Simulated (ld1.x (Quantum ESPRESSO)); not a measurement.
# A PAW potential for V, from input to tests

Aim: build the potential from the settings below, then test how well it stands in for the atom: other configurations, scattering, ghost states and the plane-wave cutoff that it needs.

Program: ld1.x (Quantum ESPRESSO) 7.5. Reference atom: PBE, scalar-relativistic, spherical and spin-unpolarised. All values are calculated.

### Step 1. The atom and the settings

The settings as typed:

* element: vanadium (V, Z = 23)
* type: PAW
* frozen core: [Ne]
* valence charge: 13
* reference configuration: 3s2 3p6 3d3 4s2 4p0
* partial waves: 3s (bound): rcut 1.25, rcutus 1.45 bohr; 4s (bound): rcut 1.25, rcutus 1.45 bohr; 3p (bound): rcut 1.60, rcutus 2.10 bohr; 4p (bound, empty): rcut 1.60, rcutus 2.10 bohr; 3d (bound): rcut 2.15, rcutus 2.35 bohr; 3d channel at 2.4 Ry: rcut 2.15, rcutus 2.35 bohr; 4f channel at 0.05 Ry: rcut 1.55, rcutus 1.95 bohr; 4f channel at 0.75 Ry: rcut 1.55, rcutus 1.95 bohr
* local potential: all-electron potential smoothed inside 1.25 bohr (lloc = -2)
* core correction: Bessel-smoothed model core inside 0.75 bohr
* augmentation charge: BESSEL, radius 1.40 bohr

The nodes and maxima of the atom's own shells, from an earlier all-electron run, set the scale for the radii.

All-electron outer shells of the reference configuration (PBE, scalar-relativistic, ld1.x):

```
shell  level (eV)  outermost node (bohr)  outermost maximum (bohr)
   2s     -602.64                   0.09                      0.26
   2p     -503.16                      –                      0.21
   3s      -70.24                   0.38                      0.82
   3p      -44.04                   0.35                      0.84
   3d       -5.16                      –                      0.90
   4s       -4.70                   1.17                      2.76
   4p       -1.44                   1.30                      3.63
```

### Step 2. The generation run

Contents of V.in:

```
 &input
   title='V', zed=23., rel=1, dft='PBE', iswitch=3,
   config='[Ar] 3d3 4s2 4p0 4f-2',
   nld=4, rlderiv=2.55, eminld=-7.0, emaxld=5.0, deld=0.02
 /
 &inputp
   pseudotype=3, lpaw=.true., tm=.true., lloc=-2, rcloc=1.25,
   nlcc=.true., new_core_ps=.true., rcore=0.75,
   which_augfun='BESSEL', rmatch_augfun=1.40,
   file_pseudopw='V.UPF', file_wfcaegen='ae.wfc', file_wfcncgen='nc.wfc', file_beta='beta', file_chi='chi', file_wfcusgen='us.wfc'
 /
8
3S  1  0   2.00   0.00  1.25  1.45  0.0
4S  2  0   2.00   0.00  1.25  1.45  0.0
3P  2  1   6.00   0.00  1.60  2.10  0.0
4P  3  1   0.00   0.00  1.60  2.10  0.0
3D  3  2   3.00   0.00  2.15  2.35  0.0
3D  3  2   0.00   2.40  2.15  2.35  0.0
4F  4  3  -2.00   0.05  1.55  1.95  0.0
4F  4  3  -2.00   0.75  1.55  1.95  0.0
 &test
   configts(1)='3s2 3p6 3d3 4s2 4p0'
 /
```

On the command line:

```console
ld1.x < V.in > V.out
```

Output in V.out (without the banner and most projector matrices):

```text
     Program LD1 v.7.5
     --------------------------- All-electron run ----------------------------

     V
     scalar relativistic calculation

     atomic number is 23.00
     dft =PBE   lsd =0 sic =0 latt =0  beta=0.20 tr2=1.0E-14
     Exchange-correlation= PBE
                           (   1   4   3   4   0   0   0)
     mesh =1181 r(mesh) = 100.93793 a.u. xmin = -7.00 dx = 0.01250
     1 Ry =  13.60569312 eV, c = 137.03599908

     n l     nl                  e(Ry)          e(Ha)          e(eV)
     1 0     1S 1( 2.00)      -394.2962      -197.1481     -5364.6728
     2 0     2S 1( 2.00)       -44.2933       -22.1466      -602.6404
     2 1     2P 1( 6.00)       -36.9815       -18.4907      -503.1587
     3 0     3S 1( 2.00)        -5.1622        -2.5811       -70.2352
     3 1     3P 1( 6.00)        -3.2370        -1.6185       -44.0412
     3 2     3D 1( 3.00)        -0.3796        -0.1898        -5.1645
     4 0     4S 1( 2.00)        -0.3456        -0.1728        -4.7020
     4 1     4P 1( 0.00)        -0.1061        -0.0531        -1.4439

     final scf error:  5.2E-15 reached in  29 iterations

     Etot =   -1898.012815 Ry,    -949.006408 Ha,  -25823.779905 eV

     Ekin =    1915.596250 Ry,     957.798125 Ha,   26063.014723 eV
     Encl =   -4517.437358 Ry,   -2258.718679 Ha,  -61462.866401 eV
     Eh   =     794.052679 Ry,     397.026339 Ha,   10803.637071 eV
     Exc  =     -90.224385 Ry,     -45.112193 Ha,   -1227.565299 eV

     normalization and overlap integrals

     s(1S/1S) =  1.000000  <r> =   0.0664  <r2> =    0.0059  r(max) =   0.0435
     s(2S/2S) =  1.000000  <r> =   0.3082  <r2> =    0.1123  r(max) =   0.2565
     s(2P/2P) =  1.000000  <r> =   0.2741  <r2> =    0.0926  r(max) =   0.2074
     s(3S/3S) =  1.000000  <r> =   0.9484  <r2> =    1.0380  r(max) =   0.8204
     s(3P/3P) =  1.000000  <r> =   1.0166  <r2> =    1.2187  r(max) =   0.8411
     s(3D/3D) =  1.000000  <r> =   1.4490  <r2> =    2.8547  r(max) =   0.8954
     s(4S/4S) =  1.000000  <r> =   3.3503  <r2> =   12.9900  r(max) =   2.7580
     s(4P/4P) =  1.000000  <r> =   4.7239  <r2> =   26.4989  r(max) =   3.6310

     ------------------------ End of All-electron run ------------------------

     --------------------- Generating PAW atomic setup --------------------

      Generating local potential from pseudized AE potential:
      Matching radius rcloc =   1.2500
      Enforcing V''(0)=0 (lloc=-2)

      Local pseudo, rcloc= 1.239 Estimated cut-off energy=    20.38 Ry

      Computing core charge for nlcc:

       r > 0.75 : true rho core
      Core charge pseudized with two Bessel functions
      Integrated core pseudo-charge :   1.67
      Wfc-us  3S rcutus= 1.440  Estimated cut-off energy=    25.57 Ry
      Wfc-us  4S rcutus= 1.440  Estimated cut-off energy=    50.84 Ry
      Wfc-us  3P rcutus= 2.095  Estimated cut-off energy=    19.87 Ry
      Wfc-us  4P rcutus= 2.095  Estimated cut-off energy=    37.74 Ry
      Wfc-us  3D rcutus= 2.374  Estimated cut-off energy=    20.77 Ry
      Wfc-us  3D rcutus= 2.374  Estimated cut-off energy=    19.77 Ry
      Wfc-us  4F rcutus= 1.944  Estimated cut-off energy=    36.78 Ry
      Wfc-us  4F rcutus= 1.944  Estimated cut-off energy=    37.29 Ry

     Required augmentation: BESSEL   radius:    1.400000
     Suggested rho cutoff for augmentation:  78.40 Ry

     Estimated PAW energy = -213.416603 Ryd

     The PAW screened D coefficients
     3.33476     1.25141     0.00000     0.00000     0.00000     0.00000
     0.00000     0.00000
     1.25141     0.35211     0.00000     0.00000     0.00000     0.00000
     0.00000     0.00000
     0.00000     0.00000    -2.43505     0.35121     0.00000     0.00000
     0.00000     0.00000
     0.00000     0.00000     0.35121    -0.14693     0.00000     0.00000
     0.00000     0.00000
     0.00000     0.00000     0.00000     0.00000    -0.60591     0.13281
     0.00000     0.00000
     0.00000     0.00000     0.00000     0.00000     0.13281     0.39830
     0.00000     0.00000
     0.00000     0.00000     0.00000     0.00000     0.00000     0.00000
    -0.00937    -0.01127
     0.00000     0.00000     0.00000     0.00000     0.00000     0.00000
    -0.01127    -0.01269

     The PAW descreened D coefficients (US)
     1.34407     0.18763     0.00000     0.00000     0.00000     0.00000
     0.00000     0.00000
     0.18763    -0.09799     0.00000     0.00000     0.00000     0.00000
     0.00000     0.00000
     0.00000     0.00000     4.88115    -1.26586     0.00000     0.00000
     0.00000     0.00000
     0.00000     0.00000    -1.26586    -2.37471     0.00000     0.00000
     0.00000     0.00000
     0.00000     0.00000     0.00000     0.00000     6.24650     3.10844
     0.00000     0.00000
     0.00000     0.00000     0.00000     0.00000     3.10844     1.12795
     0.00000     0.00000
     0.00000     0.00000     0.00000     0.00000     0.00000     0.00000
    -0.04706    -0.04208
     0.00000     0.00000     0.00000     0.00000     0.00000     0.00000
    -0.04208    -0.03556

     ------------------- End of pseudopotential generation -------------------

     [... the all-electron block is printed once more ...]


     Computing logarithmic derivative in   2.54282
     Computing logarithmic derivative in   2.54282
     Computing the partial wave expansion
     R is outside the sphere for l=    0 j= 0.00
     R is outside the sphere for l=    0 j= 0.00
     R is outside the sphere for l=    1 j= 0.00
     R is outside the sphere for l=    1 j= 0.00
     R is outside the sphere for l=    2 j= 0.00
     R is outside the sphere for l=    2 j= 0.00
     R is outside the sphere for l=    3 j= 0.00
     R is outside the sphere for l=    3 j= 0.00

     ---------------------- Testing the pseudopotential ----------------------

     V
     scalar relativistic calculation

     atomic number is 23.00   valence charge is 13.00
     dft = SLA  PW   PBX  PBC   lsd =0 sic =0 latt =0  beta=0.20 tr2=1.0E-14
     mesh =1181 r(mesh) = 100.93793 xmin = -7.00 dx = 0.01250

     n l     nl             e AE (Ry)        e PS (Ry)    De AE-PS (Ry)
     1 0     3S   1( 2.00)       -5.16220       -5.16214       -0.00005
     2 1     3P   1( 6.00)       -3.23697       -3.23691       -0.00005
     3 2     3D   1( 3.00)       -0.37958       -0.37954       -0.00005
     2 0     4S   1( 2.00)       -0.34559       -0.34558       -0.00000
     3 1     4P   1( 0.00)       -0.10613       -0.10613        0.00001

     eps = 2.9E-15  iter =  7

     Etot =   -1898.012815 Ry,    -949.006408 Ha,  -25823.779905 eV
     Etotps =  -213.416535 Ry,    -106.708267 Ha,   -2903.679880 eV

     Ekin =     166.293593 Ry,      83.146797 Ha,    2262.539598 eV
     Encl =    -405.942840 Ry,    -202.971420 Ha,   -5523.133700 eV
     Ehrt =     116.457177 Ry,      58.228588 Ha,    1584.480607 eV
     Ecxc =     -90.224465 Ry,     -45.112233 Ha,   -1227.566385 eV
     (Ecc =      -3.532883 Ry,      -1.766441 Ha,     -48.067319 eV)

     ---------------------- End of pseudopotential test ----------------------
```

Wall time 2.4 s (1 thread of Neoverse-V1, shared host). (Generation and the later configuration tests together.)

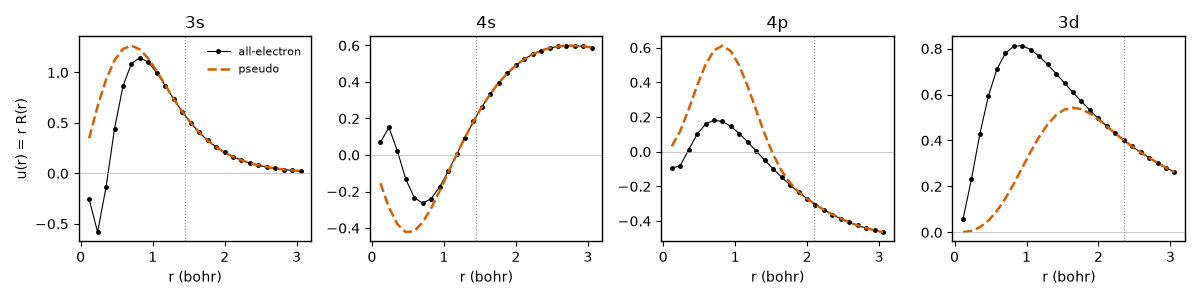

Bound waves of the atom and their pseudo partners (3s, 4s, 4p, 3d), with the matching radii dotted. The curves join 26 sampled radii, too few to resolve the innermost nodes.

(Part 1 of 2 ends here.)
